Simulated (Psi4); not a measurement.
# Single-point calculation of PO

System: PO (Phosphorus monoxide), multiplicity 2.
Method: MP2/cc-pVTZ, UHF (Psi4 1.11).

The run did not end well. The geometry comes from this level: GFN2-xTB.

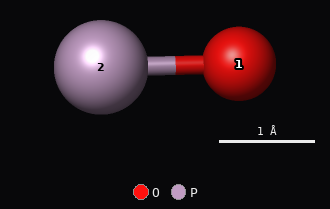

*The structure as given in the input (ball-and-stick view, seen at an oblique angle; atoms are numbered from 1 in the order of the input).*

Bond lengths as drawn: O–P 1.46 Å.

**The input (op.py)**
```python
import psi4

psi4.set_memory('1600 MB')
psi4.set_num_threads(1)
psi4.core.set_output_file('run.log', False)

geom = psi4.geometry("""
0 2
O      0.000000     0.000000     0.000000
P      0.000000     0.000000     1.455090
symmetry c1
""")

options = {'basis': 'cc-pVTZ', 'reference': 'uhf', 'scf_type': 'df', 'num_frozen_docc': 6, 'diis': False, 'scf_initial_accelerator': 'none', 'maxiter': 80}
psi4.set_options(options)

result = psi4.energy('mp2')
print(f'total energy {result:.8f} hartree = {result * 27.211386:.5f} eV')
for k, v in sorted(psi4.core.scalar_variables().items()):
    print(f'{k:45s} {v:18.10f}')
```

Machine: 1 thread of AMD EPYC 7571, 64 GiB of memory available, shared host.

Launched with:
```bash
python op.py
```

**Log**
```
=> Loading Basis Set <=

    Name: CC-PVTZ
    Role: ORBITAL
    Keyword: BASIS

         ---------------------------------------------------------
                                   SCF
                              UHF Reference
                        1 Threads,   1525 MiB Core
         ---------------------------------------------------------

  ==> Geometry <==

    Molecular point group: c1
    Full point group: C_inf_v

    Geometry (in Angstrom), charge = 0, multiplicity = 2:

       Center              X                  Y                   Z               Mass
    ------------   -----------------  -----------------  -----------------  -----------------
         O            0.000000000000     0.000000000000    -0.959567409422    15.994914619570
         P            0.000000000000     0.000000000000     0.495522590578    30.973761998420

  Running in c1 symmetry.

  Rotational constants: A = ************  B =      0.75483  C =      0.75483 [cm^-1]
  Rotational constants: A = ************  B =  22629.23788  C =  22629.23788 [MHz]
  Nuclear repulsion =   43.640781862565198

  Charge       = 0
  Multiplicity = 2
  Electrons    = 23
  Nalpha       = 12
  Nbeta        = 11

  ==> Algorithm <==

  SCF Algorithm Type is DF.
  DIIS disabled.
  MOM disabled.
  Fractional occupation disabled.
  Guess Type is SAD.
  Energy threshold   = 1.00e-08
  Density threshold  = 1.00e-08
  Integral threshold = 1.00e-12

  ==> Primary Basis <==

  Basis Set: CC-PVTZ
    Blend: CC-PVTZ
    Number of shells: 22
    Number of basis functions: 64
    Number of Cartesian functions: 74
    Spherical Harmonics?: true
    Max angular momentum: 3

   => Loading Basis Set <=

    Name: (CC-PVTZ AUX)
    Role: JKFIT
    Keyword: DF_BASIS_SCF

  ==> Integral Setup <==

  DFHelper Memory: AOs need 0.007 GiB; user supplied 1.118 GiB.
  SCF_SUBTYPE=INCORE selected. In-core MEM_DF algorithm will be used.
  Using in-core AOs.

  ==> MemDFJK: Density-Fitted J/K Matrices <==

    J tasked:                   Yes
    K tasked:                   Yes
    wK tasked:                   No
    Memory [MiB]:              1144
    Algorithm:                 Core
    Schwarz Cutoff:           1E-12
    Mask sparsity (%):       0.0000
    Fitting Condition:        1E-10

   => Auxiliary Basis Set <=

  Basis Set: (CC-PVTZ AUX)
    Blend: CC-PVTZ-JKFIT
    Number of shells: 62
    Number of basis functions: 200
    Number of Cartesian functions: 241
    Spherical Harmonics?: true
    Max angular momentum: 4

  Minimum eigenvalue in the overlap matrix is 4.0456207445E-03.
  Reciprocal condition number of the overlap matrix is 1.0618590041E-03.
    Using symmetric orthogonalization.

  ==> Pre-Iterations <==

  SCF Guess: Superposition of Atomic Densities via on-the-fly atomic UHF (no occupation information).

   -------------------------
    Irrep   Nso     Nmo
   -------------------------
     A         64      64
   -------------------------
    Total      64      64
   -------------------------

  ==> Iterations <==

                           Total Energy        Delta E     RMS |[F,P]|

   @DF-UHF iter SAD:  -414.88388118462149   -4.14884e+02   0.00000e+00
   @DF-UHF iter   1:  -415.52867466221591   -6.44793e-01   7.21089e-03
   @DF-UHF iter   2:  -415.54451590049331   -1.58412e-02   7.07971e-03
   @DF-UHF iter   3:  -415.55927604651811   -1.47601e-02   6.74701e-03
   @DF-UHF iter   4:  -415.56256314488382   -3.28710e-03   6.25975e-03
   @DF-UHF iter   5:  -415.57303325935914   -1.04701e-02   5.96623e-03
   @DF-UHF iter   6:  -415.57625540168920   -3.22214e-03   5.48986e-03
   @DF-UHF iter   7:  -415.58414277054351   -7.88737e-03   5.21269e-03
   @DF-UHF iter   8:  -415.58709602772058   -2.95326e-03   4.78411e-03
   @DF-UHF iter   9:  -415.59297081856005   -5.87479e-03   4.52380e-03
[... 61 lines of further cycles ...]
   @DF-UHF iter  71:  -415.62030084028186   -2.56734e-07   3.24716e-05
   @DF-UHF iter  72:  -415.62030105798351   -2.17702e-07   2.99632e-05
   @DF-UHF iter  73:  -415.62030124416151   -1.86178e-07   2.76430e-05
   @DF-UHF iter  74:  -415.62030140214819   -1.57987e-07   2.55084e-05
   @DF-UHF iter  75:  -415.62030153718428   -1.35036e-07   2.35324e-05
   @DF-UHF iter  76:  -415.62030165184507   -1.14661e-07   2.17158e-05
   @DF-UHF iter  77:  -415.62030174980674   -9.79617e-08   2.00330e-05
   @DF-UHF iter  78:  -415.62030183303341   -8.32267e-08   1.84871e-05
   @DF-UHF iter  79:  -415.62030190411389   -7.10805e-08   1.70540e-05
   @DF-UHF iter  80:  -415.62030196453304   -6.04192e-08   1.57385e-05

PsiException: Could not converge SCF iterations in 80 iterations.

  Failed to converge.
```

**Standard output**
```
Traceback (most recent call last):
  [frames left out]
psi4.driver.p4util.exceptions.SCFConvergenceError: Could not converge SCF iterations in 80 iterations.
```

**What the run reported**

- outcome: not converged
- wall time: 4.8 s
- peak memory: 0.28 GiB

**Diagnosis**

The run did not converge: “psi4.driver.p4util.exceptions.SCFConvergenceError: Could not converge SCF iterations in 80 iterations.” Its last values are not results.
